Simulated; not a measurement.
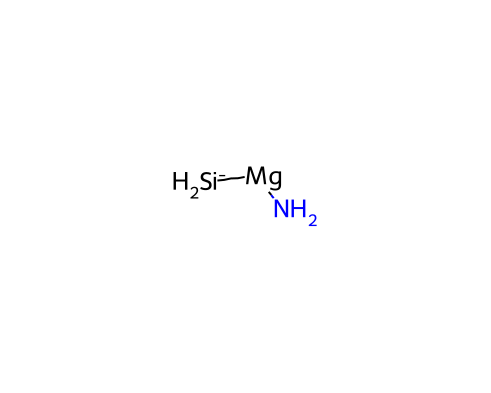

Simulated data, not a measurement (program: the program).

Charge −1, singlet.

### Transcribe the drawing into SMILES.

[NH2][Mg][SiH2-]

### Give the formula, hydrogens included.

H4MgNSi, charge -1.

Timing: the PBE0-D4/def2-TZVPD relaxation behind this (7 atoms in its input) needed 70 s of wall time on 2 threads of Arm Neoverse V2. The host was shared, and the program was a development build.
